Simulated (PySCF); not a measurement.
## Electronic structure of InN (triplet) in real space

```yaml
atoms:
  - { symbol: In, position_ang: [0.0000, 0.0000, -0.2431] }
  - { symbol: N, position_ang: [0.0000, 0.0000, 1.9949] }
```

Core potentials replace the inner electrons of In.

Theory: PBE0/def2-SVPD, non-relativistic Hamiltonian with scalar-relativistic core potentials where named, at a bond length of 2.238 Å in PySCF 2.14.0.

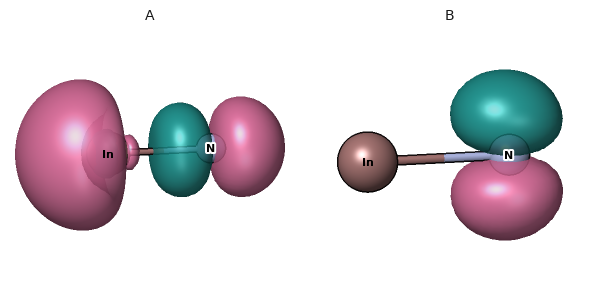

Figure 1. Two frontier α-spin orbitals, each drawn at the value that holds 80 % of its norm (teal and pink are the two phases), in no order; of a degenerate pair one member is drawn.

Q: Label each orbital by symmetry, say whether it is occupied, and order them by energy.

A: Orbital B: π, occupied in this spin, −8.27 eV; mainly on N (95 %).
Orbital A: σ, occupied in this spin, −6.26 eV; shared between the atoms (In 45 %, N 55 %).

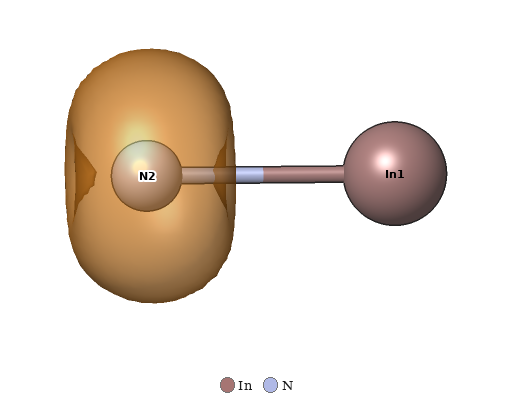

Figure 2. Isosurface of the spin density (α minus β) at +0.08 e/Å³ (orange), seen from one side.

Q: Which atoms carry the spin?

A: The unpaired spin (2 electrons) lies mostly on N2 (about 1.9) and In1 (about 0.1), in electrons by Hirshfeld's partition.

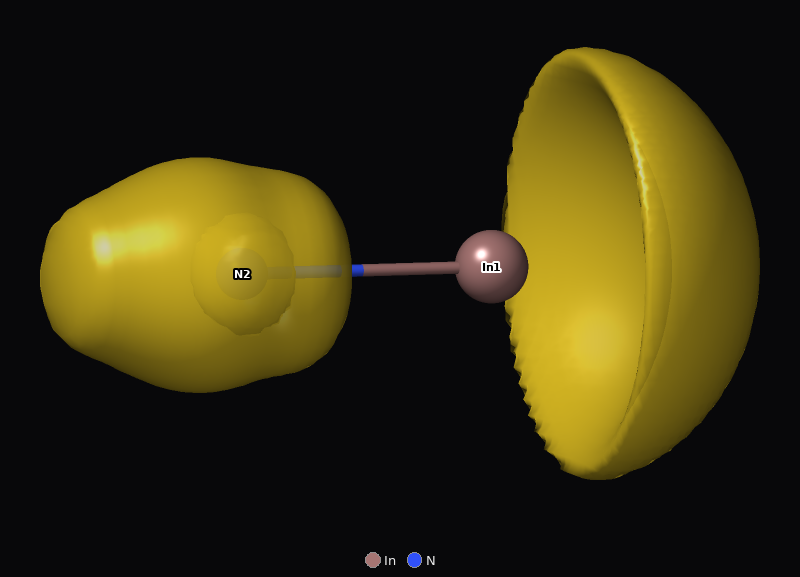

Figure 3. Isosurface of the ELF at 0.75 (yellow), seen from one side. Core shells and regions of very low density are left out.

Q: What do the ELF domains correspond to?

A: The surface consists of one lobe on In, pointing away from the bonds (non-bonding electrons) and one lobe on N, pointing away from the bonds (non-bonding electrons). Profiles from the grid: In–N (2.24 Å): the ELF is about 0.20 at the midpoint.
